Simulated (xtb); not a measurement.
## Property calculation of C2H5FGe

System: C2H5FGe.
Method: GFN1-xTB, ALPB solvent ether (xtb 6.7.1).

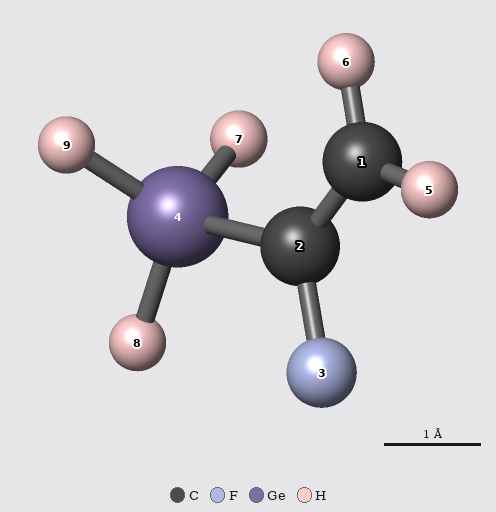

*The structure (ball-and-stick view, seen at a tilt; atoms are numbered from 1 in the order of the input). Sticks mark near contacts.*

Bond lengths as drawn: C–C 1.34 Å, C–F 1.36 Å, C–Ge 1.94 Å, C–H 1.07 to 1.08 Å and Ge–H 1.47 to 1.51 Å.

### The input (input.sdf)
```

     RDKit          3D

  9  8  0  0  0  0  0  0  0  0999 V2000
    0.5350    1.3689   -0.7354 C   0  0  0  0  0  0  0  0  0  0  0  0
    0.6422    0.1244   -0.2440 C   0  0  0  0  0  0  0  0  0  0  0  0
    1.8389   -0.5112   -0.3404 F   0  0  0  0  0  0  0  0  0  0  0  0
   -0.6972   -0.9739    0.6320 Ge  0  0  0  0  0  4  0  0  0  0  0  0
    1.3538    1.8808   -1.2121 H   0  0  0  0  0  0  0  0  0  0  0  0
   -0.4064    1.8793   -0.6643 H   0  0  0  0  0  0  0  0  0  0  0  0
   -1.8641   -1.2080   -0.3046 H   0  0  0  0  0  0  0  0  0  0  0  0
   -0.0700   -2.2742    0.9792 H   0  0  0  0  0  0  0  0  0  0  0  0
   -1.2271   -0.3251    1.8352 H   0  0  0  0  0  0  0  0  0  0  0  0
  2  1  2  0
  3  2  1  0
  4  2  1  0
  5  1  1  0
  6  1  1  0
  7  4  1  0
  8  4  1  0
  9  4  1  0
M  END
$$$$
```

### File xcontrol
```
$chrg 0
$spin 0
$gbsa
   gbsagrid=extreme
$end
```

Machine: 1 thread of Arm Neoverse V2, 128 GiB of memory available, shared host.

Command:
```bash
xtb input.sdf --gfn 1 --alpb ether bar1M --vfukui -I xcontrol > out.txt 2> xtb.err
```

### The program's output
```
* xtb version 6.7.1
   ID    Z sym.   atoms
    1    6 C      1, 2
    2    9 F      3
    3   32 Ge     4
    4    1 H      5-9

           -------------------------------------------------
          |                Calculation Setup                |
           -------------------------------------------------

          program call               : xtb input.sdf --gfn 1 --alpb ether bar1M --vfukui -I xcontrol
          coordinate file            : input.sdf
          omp threads                :                     1

           -------------------------------------------------
          |                 G F N 1 - x T B                 |
           -------------------------------------------------

      * Hamiltonian:
        H0-scaling (s, p, d)           1.850000    2.250000    2.000000
        zeta-weighting                 0.000000
      * Dispersion:
        s8                             2.400000
        a1                             0.630000
        a2                             5.000000
        s9                             0.000000
      * Repulsion:
        kExp                           1.500000
        rExp                           1.000000
      * Coulomb:
        alpha                          2.000000
        third order                    atomic
        anisotropic                    false
      * Halogen bond correction:
        rad-scale                      1.300000
        damping                        0.440000

      * Solvation model:               ALPB
        Solvent                        ether
        Parameter file                 internal GFN1-xTB/ALPB
        Dielectric constant                4.3300E+00
        Reference state                gsolv [1 bar gas/1 M solution]
        Free energy shift                  1.6651E-02 Eh       1.0448E+01 kcal/mol
        Temperature                        2.9815E+02 K
        Density                            7.1300E-01 kg/L
        Solvent mass                       7.4120E+01 g/mol
        Interaction kernel             P16
        Born radius scaling (c1)           1.8244E+00
        Born radii integrator          GBOBC
        Born offset                        0.0000E+00 a0       0.0000E+00 AA
        H-bond correction              true
        Ion screening                  false
        Surface tension                    1.0000E-05 Eh       1.5569E+01 dyn/cm
        Grid points                              5810 per atom

          ...................................................
          :                      SETUP                      :
          :.................................................:
          :  # basis functions                  32          :
          :  # atomic orbitals                  31          :
          :  # shells                           19          :
          :  # electrons                        24          :
          :  # halogen bonds                     0          :
          :  max. iterations                   250          :
          :  Hamiltonian                  GFN1-xTB          :
          :  restarted?                      false          :
          :  GBSA solvation                   true          :
          :  PC potential                    false          :
          :  electronic temp.          300.0000000     K    :
          :  accuracy                    1.0000000          :
          :  -> integral cutoff          0.2500000E+02      :
          :  -> integral neglect         0.1000000E-07      :
          :  -> SCF convergence          0.1000000E-05 Eh   :
          :  -> wf. convergence          0.2000000E-04 e    :
          :  Broyden damping             0.4000000          :
          :  net charge                          0          :
          :  unpaired electrons                  0          :
          ...................................................

 iter      E             dE          RMSdq      gap      omega  full diag
   1    -13.7203798 -0.137204E+02  0.695E+00    4.92       0.0  T
   2    -13.7941366 -0.737568E-01  0.389E+00    4.26       1.0  T
   3    -13.7890565  0.508007E-02  0.212E+00    4.86       1.0  T
   4    -13.8113795 -0.223230E-01  0.289E-01    4.66       1.0  T
   5    -13.8115629 -0.183336E-03  0.926E-02    4.69       1.0  T
   6    -13.8116583 -0.954473E-04  0.274E-02    4.67       1.2  T
   7    -13.8116620 -0.370272E-05  0.111E-02    4.67       3.0  T
   8    -13.8116627 -0.644357E-06  0.225E-03    4.67      14.8  T
   9    -13.8116627 -0.287081E-07  0.176E-03    4.67      18.9  T
  10    -13.8116627 -0.338585E-07  0.115E-04    4.67     289.4  T
  11    -13.8116627 -0.126439E-09  0.112E-05    4.67    2963.1  T

   *** convergence criteria satisfied after 11 iterations ***

         #    Occupation            Energy/Eh            Energy/eV
      -------------------------------------------------------------
         1        2.0000           -0.8688000             -23.6413
       ...           ...                  ...                  ...
         6        2.0000           -0.5788058             -15.7501
         7        2.0000           -0.5705915             -15.5266
         8        2.0000           -0.5331822             -14.5086
         9        2.0000           -0.4919655             -13.3871
        10        2.0000           -0.4881329             -13.2828
        11        2.0000           -0.4664515             -12.6928
        12        2.0000           -0.4574380             -12.4475 (HOMO)
        13                         -0.2858500              -7.7784 (LUMO)
        14                         -0.2505457              -6.8177
        15                         -0.2352556              -6.4016
        16                         -0.2068098              -5.6276
        17                         -0.1831098              -4.9827
       ...                                ...                  ...
        31                          0.5677479              15.4492
      -------------------------------------------------------------
                  HL-Gap            0.1715880 Eh            4.6691 eV
             Fermi-level           -0.3716440 Eh          -10.1129 eV

 SCC (total)                   0 d,  0 h,  0 min,  0.006 sec
 SCC setup                      ...        0 min,  0.001 sec ( 15.648%)
 Dispersion                     ...        0 min,  0.000 sec (  0.305%)
 classical contributions        ...        0 min,  0.000 sec (  0.101%)
 integral evaluation            ...        0 min,  0.001 sec ( 19.477%)
 iterations                     ...        0 min,  0.002 sec ( 29.915%)
 molecular gradient             ...        0 min,  0.002 sec ( 33.172%)
 printout                       ...        0 min,  0.000 sec (  1.195%)

         :::::::::::::::::::::::::::::::::::::::::::::::::::::
         ::                     SUMMARY                     ::
         :::::::::::::::::::::::::::::::::::::::::::::::::::::
         :: total energy             -13.691847857560 Eh    ::
         :: w/o Gsasa/hb/shift       -13.690634930435 Eh    ::
         :: gradient norm              0.033930982415 Eh/a0 ::
         :: HOMO-LUMO gap              4.669148337897 eV    ::
         ::.................................................::
         :: SCC energy               -13.811662734637 Eh    ::
         :: -> electrostatic           0.034353534785 Eh    ::
         :: -> Gsolv                  -0.003081863248 Eh    ::
         ::    -> Gelec               -0.001868936124 Eh    ::
         ::    -> Gsasa               -0.017142960131 Eh    ::
         ::    -> Ghb                 -0.000720627920 Eh    ::
         ::    -> Gshift               0.016650660927 Eh    ::
         :: repulsion energy           0.122242672747 Eh    ::
         :: dispersion energy         -0.002427795670 Eh    ::
         :: halogen bond corr.         0.000000000000 Eh    ::
         :: add. restraining           0.000000000000 Eh    ::
         :: total charge              -0.000000000000 e     ::
         :::::::::::::::::::::::::::::::::::::::::::::::::::::

Fukui index Calculation

Run single point for reduced species

 iter      E             dE          RMSdq      gap      omega  full diag
   1    -14.0064529 -0.140065E+02  0.173E+00    0.96       0.0  T
   2    -14.0314663 -0.250134E-01  0.119E+00    1.16       1.0  T
   3    -14.0307795  0.686778E-03  0.967E-01    0.77       1.0  T
   4    -14.0330997 -0.232012E-02  0.713E-01    1.13       1.0  T
   5    -14.0375083 -0.440859E-02  0.346E-01    0.90       1.0  T
   6    -14.0377003 -0.192049E-03  0.191E-01    0.91       1.0  T
   7    -14.0378148 -0.114501E-03  0.470E-02    0.93       1.0  T
   8    -14.0378172 -0.238795E-05  0.159E-02    0.92       2.1  T
   9    -14.0378196 -0.237993E-05  0.508E-03    0.92       6.6  T
  10    -14.0378197 -0.142440E-06  0.907E-04    0.92      36.7  T
  11    -14.0378197 -0.612797E-08  0.300E-04    0.92     110.9  T
  12    -14.0378197 -0.222807E-09  0.162E-04    0.92     205.2  T
  13    -14.0378197 -0.254010E-09  0.364E-05    0.92     916.2  T
     SCC iter.                  ...        0 min,  0.002 sec
     gradient                   ...        0 min,  0.002 sec

Run single point for oxidized species

 iter      E             dE          RMSdq      gap      omega  full diag
   1    -13.2602185 -0.132602E+02  0.183E+00    4.67       0.0  T
   2    -13.2527327  0.748575E-02  0.231E+00    4.13       1.0  T
   3    -13.3019257 -0.491930E-01  0.917E-01    4.51       1.0  T
   4    -13.2750592  0.268665E-01  0.146E+00    4.42       1.0  T
   5    -13.3021831 -0.271240E-01  0.428E-01    4.52       1.0  T
   6    -13.3019097  0.273416E-03  0.227E-01    4.53       1.0  T
   7    -13.3027906 -0.880907E-03  0.113E-01    4.52       1.0  T
   8    -13.3028873 -0.966577E-04  0.364E-02    4.52       1.0  T
   9    -13.3028894 -0.207742E-05  0.202E-02    4.53       1.6  T
  10    -13.3028981 -0.874966E-05  0.438E-03    4.52       7.6  T
  11    -13.3028982 -0.762172E-07  0.150E-03    4.52      22.2  T
  12    -13.3028982 -0.274272E-08  0.943E-04    4.52      35.4  T
  13    -13.3028982 -0.916650E-08  0.429E-04    4.52      77.6  T
  14    -13.3028982 -0.149463E-08  0.265E-04    4.52     125.6  T
  15    -13.3028982 -0.144879E-08  0.112E-05    4.52    2967.4  T
  16    -13.3028982 -0.199307E-11  0.293E-06    4.52   11394.3  T
     SCC iter.                  ...        0 min,  0.002 sec
     gradient                   ...        0 min,  0.002 sec

Fukui functions:
     #        f(+)     f(-)     f(0)
     1C       0.196    0.120    0.158
     2C       0.051    0.060    0.055
     3F       0.083    0.095    0.089
     4Ge      0.433    0.228    0.330
     5H       0.075    0.081    0.078
     6H       0.067    0.063    0.065
     7H       0.037    0.146    0.091
     8H       0.025    0.085    0.055
     9H       0.034    0.123    0.079

           -------------------------------------------------
          |                Property Printout                |
           -------------------------------------------------

    * Orbital Energies and Occupations

         #    Occupation            Energy/Eh            Energy/eV
      -------------------------------------------------------------
         1        2.0000           -0.8688000             -23.6413
         2        2.0000           -0.6812870             -18.5388
         3        2.0000           -0.6642835             -18.0761
         4        2.0000           -0.6231967             -16.9580
         5        2.0000           -0.5824718             -15.8499
         6        2.0000           -0.5788058             -15.7501
         7        2.0000           -0.5705915             -15.5266
         8        2.0000           -0.5331822             -14.5086
         9        2.0000           -0.4919655             -13.3871
        10        2.0000           -0.4881329             -13.2828
        11        2.0000           -0.4664515             -12.6928
        12        2.0000           -0.4574380             -12.4475 (HOMO)
        13                         -0.2858500              -7.7784 (LUMO)
        14                         -0.2505457              -6.8177
        15                         -0.2352556              -6.4016
        16                         -0.2068098              -5.6276
        17                         -0.1831098              -4.9827
        18                         -0.1817905              -4.9468
        19                         -0.1098437              -2.9890
        20                         -0.0883745              -2.4048
        21                         -0.0851203              -2.3162
        22                         -0.0790732              -2.1517
        23                         -0.0578183              -1.5733
       ...                                ...                  ...
        31                          0.5677479              15.4492
      -------------------------------------------------------------
                  HL-Gap            0.1715880 Eh            4.6691 eV
             Fermi-level           -0.3716440 Eh          -10.1129 eV

  Mulliken/CM5 charges         n(s)   n(p)   n(d)
     1     -0.09725 -0.19413   1.060  3.038  0.000
     2      0.17716  0.19672   1.131  2.691  0.000
     3     -0.24417 -0.26632   1.819  5.425  0.000
     4      0.11044 -0.10140   1.421  2.147  0.321
     5      0.07590  0.13015   0.924  0.000  0.000
     6      0.06845  0.12360   0.932  0.000  0.000
     7     -0.03852  0.02443   1.039  0.000  0.000
     8     -0.02491  0.04321   1.025  0.000  0.000
     9     -0.02711  0.04375   1.027  0.000  0.000

Wiberg/Mayer (AO) data.
largest (>0.10) Wiberg bond orders for each atom

 ---------------------------------------------------------------------------
     #   Z sym  total        # sym  WBO       # sym  WBO       # sym  WBO
 ---------------------------------------------------------------------------
     1   6      3.993 --     2      1.842     5      0.965     6      0.955
                             4      0.128
     2   6      3.801 --     1      1.842     4      0.955     3      0.919
     3   9      1.136 --     2      0.919     4      0.106
     4  32      3.976 --     2      0.955     8      0.917     9      0.915
                             7      0.915     1      0.128     3      0.106
     5   1      0.996 --     1      0.965
     6   1      0.999 --     1      0.955
     7   1      0.995 --     4      0.915
     8   1      0.996 --     4      0.917
     9   1      0.997 --     4      0.915
 ---------------------------------------------------------------------------

 dipole moment from electron density (au)
     X       Y       Z
  -0.4657   0.5555  -0.0112  total (Debye):    1.843

           -------------------------------------------------
          | TOTAL ENERGY              -13.691847857560 Eh   |
          | GRADIENT NORM               0.033930982415 Eh/α |
          | HOMO-LUMO GAP               4.669148337897 eV   |
           -------------------------------------------------

------------------------------------------------------------------------
------------------------------------------------------------------------
 total:
 *  cpu-time:     0 d,  0 h,  0 min,  0.021 sec
 * ratio c/w:     1.000 speedup
 SCF:
 *  cpu-time:     0 d,  0 h,  0 min,  0.006 sec
 * ratio c/w:     1.000 speedup
```

### Standard error
```
normal termination of xtb
```

### Key numbers

```csv
quantity,value
outcome,converged
electrons treated,24
total energy,−13.691848 hartree
dispersion energy,−0.002428 hartree
solvation energy,−0.003082 hartree
basis functions,32
HOMO,−12.45 eV
LUMO,−7.78 eV
dipole moment,1.84 D
peak memory,0.078 GiB
```

### Remarks

Settings chosen away from the usual ones: method = gfn1-xtb; task = vfukui; x = {"surface_grid": "extreme"}; geo = {"prev": 1, "rattle": 0.01}; partner = rattled; sm = ALPB; solvent = ether.
